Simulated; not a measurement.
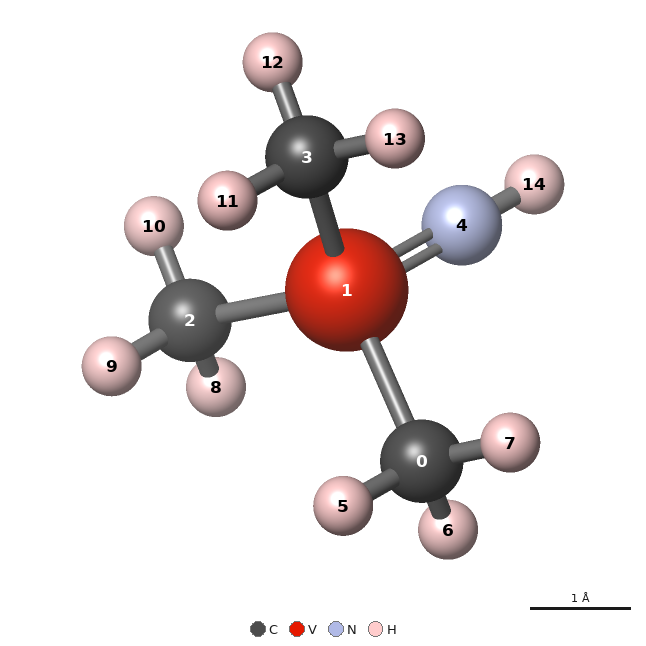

The structure as it stands in the input. Atoms are numbered from 0, in the order of the input.

The calculation was set up as follows.

```yaml
crystal:
  periodic: [false, false, false]
  atoms:
    - {symbol: C, position_ang: [-1.841596, 0.628911, 0.189279]}
    - {symbol: V, position_ang: [0.099280, 0.195444, -0.094342]}
    - {symbol: C, position_ang: [1.069221, -0.146935, 1.631143]}
    - {symbol: C, position_ang: [0.366834, -1.281566, -1.429294]}
    - {symbol: N, position_ang: [0.766125, 1.508237, -0.734238]}
    - {symbol: H, position_ang: [-2.301161, -0.267796, 0.626958]}
    - {symbol: H, position_ang: [-1.959904, 1.472514, 0.873806]}
    - {symbol: H, position_ang: [-2.333692, 0.868323, -0.756619]}
    - {symbol: H, position_ang: [0.975238, 0.700409, 2.314517]}
    - {symbol: H, position_ang: [0.604660, -1.035734, 2.079543]}
    - {symbol: H, position_ang: [2.129597, -0.340289, 1.449947]}
    - {symbol: H, position_ang: [-0.081151, -2.183786, -0.990923]}
    - {symbol: H, position_ang: [1.428786, -1.454844, -1.619625]}
    - {symbol: H, position_ang: [-0.129319, -1.048710, -2.374824]}
    - {symbol: H, position_ang: [1.185379, 2.334921, -1.135926]}
basis:
  gaussian: {orbitals: "6-31G*"}
hamiltonian: {xc: {name: PBE}}
md: {timestep: 1 fs, n_steps: 30, ensemble: nvt_nose_hoover, temperature: 1500, initial_velocities: maxwell_boltzmann, seed: 732}
```

It was started with:

```sh
dft run in.yaml --threads 4 --pin off --events-out ev --progress --plain --max-ram 11315MiB
```

Output (its end):

```
mean field -30435.73233386 eV, -1118.4925331891 hartree, gradient 2.5e-5 eV, S^2 0.000000; 1 other end points of the search recorded, 0 dependent functions left out
the calculation of the forces begins
reference -30435.73241902 eV, -1118.4925363185 hartree; 29, 29 occupied and 87, 87 virtual orbitals, 1559 factors
md step    30: t =    30.00 fs  T =   741.0 K  F+E_penalty+E_count = -30435.73233386 eV  E_kin = 1.245216 eV  conserved = -30434.53538019 eV  (26 SCF iters)
Total energy: -30435.73241902 eV, -1118.4925363185 hartree
Atom 0 at    -1.862333     0.668292     0.203781 Å, force     0.808754    -0.112258     1.494650 eV/Å
Atom 1 at     0.044977     0.170511    -0.117205 Å, force    -1.185053    -3.796670     1.529885 eV/Å
Atom 2 at     1.026467    -0.046321     1.708586 Å, force     1.455245    -0.079040    -1.094472 eV/Å
Atom 3 at     0.471201    -1.265146    -1.531791 Å, force    -3.984596     0.085959    -0.218360 eV/Å
Atom 4 at     0.879988     1.372395    -0.663228 Å, force     1.251009     4.604066    -1.730497 eV/Å
Atom 5 at    -1.969404    -0.013865     1.113147 Å, force     0.040050     0.165467    -0.602885 eV/Å
Atom 6 at    -1.493322     1.625782     0.677610 Å, force    -0.763865    -0.054447    -0.336436 eV/Å
Atom 7 at    -2.833074     0.720495    -0.285438 Å, force    -0.070816     0.334301    -0.348077 eV/Å
Atom 8 at     1.266578     0.986581     2.039482 Å, force    -1.439730    -0.097328     1.264180 eV/Å
Atom 9 at     0.835868    -0.947383     2.369576 Å, force    -0.130655     1.342810    -0.087533 eV/Å
Atom 10 at     2.113817    -0.078495     1.426070 Å, force    -0.182308    -1.168676    -0.585056 eV/Å
Atom 11 at     0.140116    -2.325260    -1.442391 Å, force     0.469399     0.196917     0.565409 eV/Å
Atom 12 at     1.448967    -1.134582    -1.840140 Å, force     2.428535     0.032034    -1.001281 eV/Å
Atom 13 at    -0.262012    -0.910125    -2.370523 Å, force     1.103968     0.002339     0.879882 eV/Å
Atom 14 at     0.945928     2.405777    -0.926117 Å, force     0.200064    -1.455474     0.270594 eV/Å
Dipole moment:    -0.090891     0.231002     0.012621 e Å
```

The calculation finished and met its thresholds.

Cost: the calculation behind this (15 atoms in its input) took 66 s of wall time on 4 threads of Arm Neoverse V1. The host was shared, and the program was a development build.
